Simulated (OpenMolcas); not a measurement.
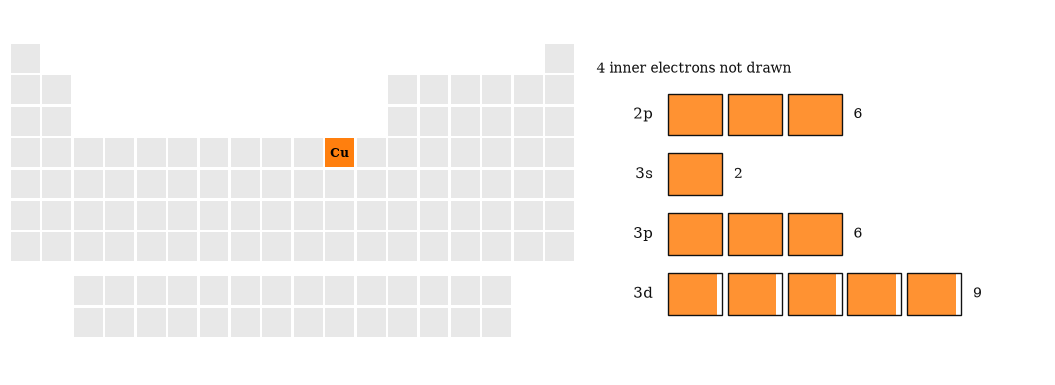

*Left, the place of copper in the periodic table; right, the outer shells of the leading configuration of the lowest level: a box for each of the 2l + 1 orbitals, shaded by the share of the shell that is filled, with the electron count at the right.*

**Multiconfigurational calculation for Cu²⁺ complex**

- system: Cu²⁺ with 8 ligands (F; cube, 2.238 Å), embedded in CaF2 by model potentials and point charges, whose field is part of the energies.
- method: state-averaged SS-CASPT2, IPEA shift 0.5, imaginary shift 0.1 hartree, closed shells 3s 3p of the metal and the valence shells of the ligands correlated, active space 9 electrons in the shell 3d, basis ANO-RCC-VTZP on the metal and ANO-RCC-VDZP on the ligands, DKH2 scalar Hamiltonian, spin-orbit coupling by RASSI with atomic mean-field integrals (OpenMolcas)

## Input file
```
&GATEWAY
Basis set
Cu.ANO-RCC-VTZP.
Cu1 0.0 0.0 0.0 Angstrom
End of basis
Basis set
F.ANO-RCC-VDZP.
L1 1.292110 1.292110 1.292110 Angstrom
L2 1.292110 1.292110 -1.292110 Angstrom
L3 1.292110 -1.292110 1.292110 Angstrom
L4 1.292110 -1.292110 -1.292110 Angstrom
End of basis
Basis set
Ca.EMB-AIMP.Pascual.0s.0s.ECP.CaF2.
PseudoCharge
* 21 symmetry-unique lattice sites within 7.6 angstrom
End of basis
Basis set
F.EMB-AIMP.Pascual.0s.0s.ECP.CaF2.
PseudoCharge
* 40 symmetry-unique lattice sites within 7.6 angstrom
End of basis
Symmetry
XYZ
AngMom=0.0 0.0 0.0
AMFI
RICD
XField
1348 Angstrom 0
* Evjen-weighted lattice charges
&SEWARD
&RASSCF
FileOrb=start.orb
Symmetry=1
Spin=2
nActEl=9 0 0
Inactive=23 26
Ras2=5 0
CIRoot=5 5 1
SDav=5
CIMx=300
Iter=150 100
PrWF=0.3
OrbListing=Nothing
MaxOrb=0
LevShft=1.0
>>> COPY $Project.JobIph JOB001
&RASSI
NrOfJobIphs=1 5
1 2 3 4 5
IphNames
JOB001
EJob
SpinOrbit
DIPRint=1.0
SOCoupling=1000.0
Subsets=2
Property=9
'ANGMOM' 1 'ANGMOM' 2 'ANGMOM' 3 'MLTPL  1' 1 'MLTPL  1' 2 'MLTPL  1' 3
'AMFI' 1 'AMFI' 2 'AMFI' 3
SOProperty=3
'ANGMOM' 1 'ANGMOM' 2 'ANGMOM' 3
>>> COPY JOB001 $Project.JobIph
&CASPT2
Multistate=5 1 2 3 4 5
NoMult
Frozen=6 7
IPEA=0.5
Imaginary=0.1
MaxIter=60
WThr=0.0 0.3 0.05
PrWF=0.5
NoMix
```

The file start.orb holds starting orbitals from an earlier step. A driver script formed the levels outside the program, from RASSI's spin-orbit matrix and the CASPT2 energies (for multi-state variants, the effective Hamiltonian), averaged over the components of each term or state. The log and the time are those of the CASPT2 step.

Hardware: 1 thread of Arm Neoverse V1, 24 GiB of memory available, shared host.

Command:
```bash
OMP_NUM_THREADS=1 MOLCAS_MEM=2457 MOLCAS_PROJECT=a pymolcas a.inp > a.log  # once for each step of the input, in one work folder
```

## The program's output (extracts)
```
--- CASPT2 ---
Orbital specifications:
      -----------------------

      Symmetry species                           1   2
                                                ag  au
      Frozen orbitals                            6   7
      Inactive orbitals                         17  19
      Active orbitals                            5   0
      Secondary orbitals                        58  59
      Deleted orbitals                           0   0
      Number of basis functions                 86  85
Type of calculation                        SS-CASPT2
      Fock operator                              state-specific
      IPEA shift                                 0.50
      Real shift                                 0.00
      Imaginary shift                            0.10
      The input orbitals will be transformed to quasi-canonical
Reference energy:       -2451.2725824395
      E2 (Non-variational):      -2.3722902971
      Shift correction:          -0.0011296666
      E2 (Variational):          -2.3734199637
      Total energy:           -2453.6460024032
      Residual norm:              0.0000001553
      Reference weight:           0.68825
      Contributions to the CASPT2 correlation energy
      Active & Virtual Only:         -0.3510512564
      One Inactive Excited:          -0.3234841897
      Two Inactive Excited:          -1.6977548511
Reference energy:       -2451.2725824394
      E2 (Non-variational):      -2.3725108168
      Shift correction:          -0.0011298607
      E2 (Variational):          -2.3736406776
      Total energy:           -2453.6462231170
      Residual norm:              0.0000001584
      Reference weight:           0.68822
      Contributions to the CASPT2 correlation energy
      Active & Virtual Only:         -0.3510737830
      One Inactive Excited:          -0.3237273907
      Two Inactive Excited:          -1.6977096431
::    CASPT2 Root  1     Total energy:  -2453.64600240
::    CASPT2 Root  2     Total energy:  -2453.64622312
::    CASPT2 Root  3     Total energy:  -2453.64597249
::    CASPT2 Root  4     Total energy:  -2453.63012839
::    CASPT2 Root  5     Total energy:  -2453.63013569
```

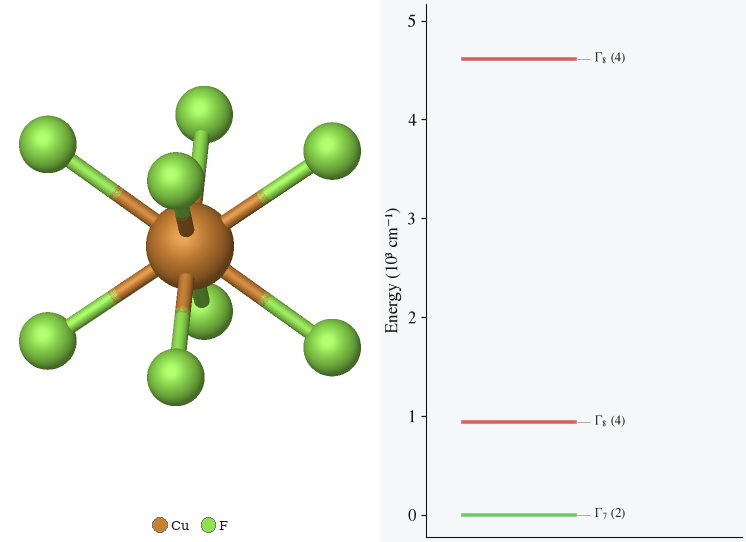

*Cu²⁺ (3d⁹) as a dopant in CaF₂, a cluster with its 8 nearest F⁻ at 2.238 Å (cube) embedded in model potentials and point charges; the geometry was set, not optimised, and its levels. Labels give the representation in O, Td, D4 or D3 as the site allows (double group for half-integer spin) where it could be assigned and, in brackets, the degeneracy; spin-free states, where drawn, share the zero of the spin-orbit levels.*

The ground level is Γ₇, a Kramers doublet, 100 % from states of spin multiplicity 2. Its principal g values are 1.96, 1.96 and 1.96, isotropic. The next level lies at 935 cm⁻¹ (Γ₈).

## Key numbers

| quantity | value |
| --- | --- |
| outcome | converged |
| energy of the lowest spin-free term | −2453.64607 hartree |
| energy of the lowest spin-orbit level | −2453.64980 hartree |
| CASPT2 correlation energy | −2.3735 hartree |
| largest spread among components of a term | 55.0 cm⁻¹ |
| lowest reference weight | 0.688 |
| wall time | 40 s |
| peak memory | 0.2 GiB |

## Remarks

The components of ²T2, which symmetry makes degenerate, are split by 55 cm⁻¹ in CASPT2. This is an artefact; the levels of such states rest on averages and are uncertain by about as much. Limits: with a single d shell and no ligand orbitals active, the ligand field and the g values of a late 3d ion can be well off; the geometry is set by hand, with no relaxation.
